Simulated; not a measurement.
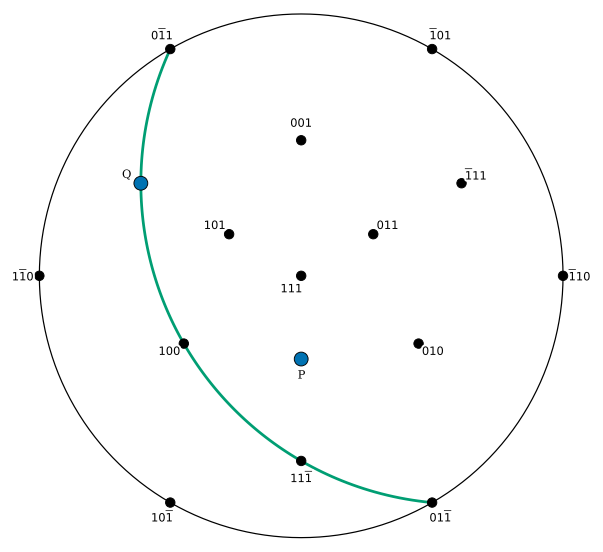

Crystal: RaTe, the input geometry of an electronic-structure calculation (not necessarily at equilibrium); the starting structure was generated, so it need not be a known form of this composition. Stereographic projection of plane normals (upper hemisphere) centred on (1 1 1). All values are computed from the atomic coordinates in the standard setting (tolerance 0.002 Å).

a = 4.653 Å, b = 4.653 Å, c = 4.653 Å, α = 90.00°, β = 90.00°, γ = 90.00°.

**Index the poles marked P, Q.**

P is (1 1 0), 35.3° from the centre; Q is (1 −1 1), 70.5° from the centre.

**Which zone does the coloured great circle trace?**

The zone [0 1 1]: its poles satisfy k + l = 0.

**What is the angle between the normals of (1 1 −1) and (−1 1 1), and what are their d_hkl = 1/|g|?**

109.5°; d = 2.687 Å and 2.687 Å.

The PBEsol single point behind this (2 atoms in its input) needed 1 s (wall time) on 4 threads (processor not recorded). The program was a development build.
